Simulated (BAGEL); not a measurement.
# C3H4N2 (SMILES [H]/N=C1/C=NC1): RI-MP2/cc-pVDZ (density fitting with qzvpp-jkfit)

Aim: the energy change on altering one bond length of C3H4N2 at RI-MP2/cc-pVDZ (density fitting with qzvpp-jkfit), from 2 runs. 

Program for the calculation: BAGEL 1.2.2.

2 further runs of the same task are left out: 2 set aside as unsound or not needed.

### 1 Starting point

The species is C3H4N2 (9 atoms), meant as a singlet with charge 0. As SMILES, `[H]/N=C1/C=NC1`. The coordinates come from a GFN2-xTB relaxation.

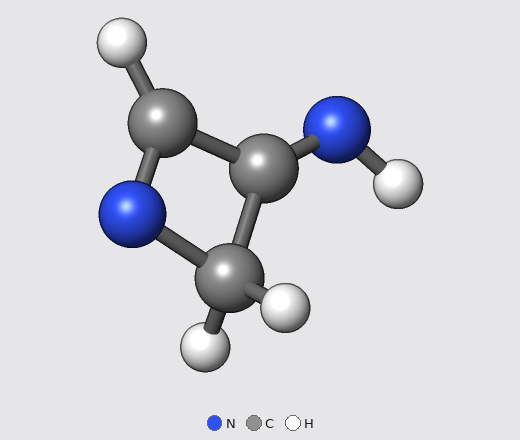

The structure, seen from a chosen angle (nitrogen blue, carbon grey, hydrogen white).

### 2 A single-point energy at RI-MP2/cc-pVDZ (density fitting with qzvpp-jkfit)

mp2.json reads:

```json
{ "bagel": [

{
  "title": "molecule",
  "basis": "cc-pvdz.json",
  "df_basis": "qzvpp-jkfit",
  "angstrom": true,
  "geometry": [
    { "atom": "N", "xyz": [      -0.453730,       1.616430,      -0.683740 ] },
    { "atom": "C", "xyz": [      -0.035990,       0.514160,      -0.278280 ] },
    { "atom": "C", "xyz": [       1.215770,      -0.239490,      -0.433020 ] },
    { "atom": "N", "xyz": [       0.878370,      -1.240030,       0.297060 ] },
    { "atom": "C", "xyz": [      -0.463290,      -0.679310,       0.590350 ] },
    { "atom": "H", "xyz": [      -1.391810,       1.878830,      -0.387310 ] },
    { "atom": "H", "xyz": [       2.142500,      -0.079590,      -0.954370 ] },
    { "atom": "H", "xyz": [      -1.273170,      -1.294370,       0.200300 ] },
    { "atom": "H", "xyz": [      -0.618670,      -0.476630,       1.649020 ] }
  ]
},

{ "title": "hf" },

{ "title": "mp2", "ncore": 5 }

]}
```

The basis set cc-pVDZ is read from a file made from the Basis Set Exchange's data (not shown).

Run with:

```console
$ BAGEL_NUM_THREADS=1 BAGEL mp2.json > mp2.out
```

What it wrote:

```text
* using 1 threads per process

  ===============================================================
  ===============================================================

  *** Geometry ***

  { "atom" : "N", "xyz" : [     -0.857425,      3.054610,     -1.292081 ] },
  { "atom" : "C", "xyz" : [     -0.068011,      0.971622,     -0.525873 ] },
  { "atom" : "C", "xyz" : [      2.297472,     -0.452571,     -0.818289 ] },
  { "atom" : "N", "xyz" : [      1.659879,     -2.343317,      0.561362 ] },
  { "atom" : "C", "xyz" : [     -0.875491,     -1.283710,      1.115600 ] },
  { "atom" : "H", "xyz" : [     -2.630140,      3.550474,     -0.731910 ] },
  { "atom" : "H", "xyz" : [      4.048738,     -0.150403,     -1.803498 ] },
  { "atom" : "H", "xyz" : [     -2.405943,     -2.446005,      0.378512 ] },
  { "atom" : "H", "xyz" : [     -1.169117,     -0.900700,      3.116196 ] },

  Number of auxiliary basis functions:      451

  Since a DF basis is specified, we compute 2- and 3-index integrals:
    o Being stored without compression. Storage requirement is 0.029 GB

  Number of basis functions:       90
  Number of electrons      :       36

    * METHOD: MOLECULE                             0.21

  *** RHF ***

  === Nuclear Repulsion ===
   155.2161748582

      * DIIS with orbital gradients will be used.

  === RHF iteration (cc-pvdz.json) ===
      0       -224.56505392          0.01480331           0.06
      1       -224.71059656          0.00973052           0.06
      2       -224.76433360          0.00196266           0.06
      3       -224.76759921          0.00074954           0.06
      4       -224.76799622          0.00017251           0.06
      5       -224.76805394          0.00006739           0.06
      6       -224.76806073          0.00003796           0.06
      7       -224.76806201          0.00000738           0.06
      8       -224.76806207          0.00000256           0.06
      9       -224.76806208          0.00000077           0.06
     10       -224.76806208          0.00000029           0.06
     11       -224.76806208          0.00000015           0.06
     12       -224.76806208          0.00000007           0.06
     13       -224.76806208          0.00000003           0.06
     14       -224.76806208          0.00000001           0.06
     15       -224.76806208          0.00000001           0.06
    * SCF iteration converged.

    * Permanent dipole moment:
           (    0.586342,    -0.099244,    -0.201159) a.u.

    * METHOD: HF                                   1.14

  *** RHF ***

  === Nuclear Repulsion ===
   155.2161748582

      * DIIS with orbital gradients will be used.

  === RHF iteration (cc-pvdz.json) ===
      0       -224.76806208          0.00000000           0.06
    * SCF iteration converged.

    * Permanent dipole moment:
           (    0.586342,    -0.099244,    -0.201158) a.u.

  === DF-MP2 calculation ===

    * freezing 5 orbitals
    * 3-index integral transformation done
    * assembly done

      MP2 correlation energy:   -0.7077750059      0.06

      MP2 total energy:       -225.4758370890

    * METHOD: MP2                                  0.20

  ===============================================================
```

Wall time 1.7 s (1 thread of Arm Neoverse V2, shared host); peak memory 0.11 GiB.

### 3 The distorted shape

mp2.json reads:

```json
{ "bagel": [

{
  "title": "molecule",
  "basis": "cc-pvdz.json",
  "df_basis": "qzvpp-jkfit",
  "angstrom": true,
  "geometry": [
    { "atom": "N", "xyz": [   -0.579044,    1.947090,   -0.805370 ] },
    { "atom": "C", "xyz": [   -0.035990,    0.514160,   -0.278280 ] },
    { "atom": "C", "xyz": [    1.215770,   -0.239490,   -0.433020 ] },
    { "atom": "N", "xyz": [    0.878370,   -1.240030,    0.297060 ] },
    { "atom": "C", "xyz": [   -0.463290,   -0.679310,    0.590350 ] },
    { "atom": "H", "xyz": [   -1.517124,    2.209490,   -0.508940 ] },
    { "atom": "H", "xyz": [    2.142500,   -0.079590,   -0.954370 ] },
    { "atom": "H", "xyz": [   -1.273170,   -1.294370,    0.200300 ] },
    { "atom": "H", "xyz": [   -0.618670,   -0.476630,    1.649020 ] }
  ]
},
{
  "title": "hf",
  "charge": 0
},
{
  "title": "mp2",
  "charge": 0,
  "ncore": 5
}

]}
```

The basis set cc-pVDZ is read from a file made from the Basis Set Exchange's data (not shown).

Run with:

```console
$ BAGEL_NUM_THREADS=1 BAGEL mp2.json > mp2.out
```

What it wrote:

```text
* using 1 threads per process

  ===============================================================
  ===============================================================

  *** Geometry ***

  { "atom" : "N", "xyz" : [     -1.094235,      3.679467,     -1.521929 ] },
  { "atom" : "C", "xyz" : [     -0.068011,      0.971622,     -0.525873 ] },
  { "atom" : "C", "xyz" : [      2.297472,     -0.452571,     -0.818289 ] },
  { "atom" : "N", "xyz" : [      1.659879,     -2.343317,      0.561362 ] },
  { "atom" : "C", "xyz" : [     -0.875491,     -1.283710,      1.115600 ] },
  { "atom" : "H", "xyz" : [     -2.866949,      4.175331,     -0.961757 ] },
  { "atom" : "H", "xyz" : [      4.048738,     -0.150403,     -1.803498 ] },
  { "atom" : "H", "xyz" : [     -2.405943,     -2.446005,      0.378512 ] },
  { "atom" : "H", "xyz" : [     -1.169117,     -0.900700,      3.116196 ] },

  Number of auxiliary basis functions:      451

  Since a DF basis is specified, we compute 2- and 3-index integrals:
    o Being stored without compression. Storage requirement is 0.029 GB

  Number of basis functions:       90
  Number of electrons      :       36

    * METHOD: MOLECULE                             0.21

  *** RHF ***

  === Nuclear Repulsion ===
   147.3550671400

      * DIIS with orbital gradients will be used.

  === RHF iteration (cc-pvdz.json) ===
      0       -224.37817185          0.01750289           0.06
      1       -224.43682444          0.01874256           0.06
      2       -224.64174301          0.00283879           0.06
      3       -224.64738651          0.00130206           0.06
      4       -224.64871880          0.00038039           0.06
      5       -224.64885958          0.00015636           0.06
      6       -224.64890174          0.00007450           0.06
      7       -224.64891830          0.00003919           0.06
      8       -224.64892137          0.00002369           0.06
      9       -224.64892261          0.00001233           0.06
     10       -224.64892317          0.00000646           0.06
     11       -224.64892333          0.00000334           0.06
     12       -224.64892337          0.00000096           0.06
     13       -224.64892337          0.00000048           0.06
     14       -224.64892337          0.00000029           0.06
     15       -224.64892337          0.00000015           0.06
     16       -224.64892337          0.00000006           0.06
     17       -224.64892337          0.00000003           0.06
     18       -224.64892337          0.00000002           0.06
     19       -224.64892337          0.00000001           0.06
     20       -224.64892337          0.00000001           0.06
    * SCF iteration converged.

    * Permanent dipole moment:
           (    0.410142,     0.357646,    -0.372933) a.u.

    * METHOD: HF                                   1.45

  *** RHF ***

  === Nuclear Repulsion ===
   147.3550671400

      * DIIS with orbital gradients will be used.

  === RHF iteration (cc-pvdz.json) ===
      0       -224.64892337          0.00000000           0.06
    * SCF iteration converged.

    * Permanent dipole moment:
           (    0.410142,     0.357645,    -0.372933) a.u.

  === DF-MP2 calculation ===

    * freezing 5 orbitals
    * 3-index integral transformation done
    * assembly done

      MP2 correlation energy:   -0.7491178609      0.06

      MP2 total energy:       -225.3980412317

    * METHOD: MP2                                  0.20

  ===============================================================
```

It took 2 s on 1 thread of Arm Neoverse V2, shared host; peak memory 0.11 GiB.

### 4 Outcome

Level: RI-MP2/cc-pVDZ (density fitting with qzvpp-jkfit), 5 core orbitals frozen.

```
                                                         quantity          value
                                        first shape: total energy  -225.47584 Eh
         first shape: correlation energy (5 core orbitals frozen)     -707.8 mEh
                                    distorted shape: total energy  -225.39804 Eh
     distorted shape: correlation energy (5 core orbitals frozen)     -749.1 mEh
energy change with the N1–C2 bond stretched from 1.247 to 1.620 Å       2.117 eV
```

What this shows: With the N1–C2 bond stretched from 1.247 to 1.620 Å the energy rises by 2.12 eV (49 kcal/mol). The first shape isn't relaxed at this level, so the change isn't measured from a minimum.
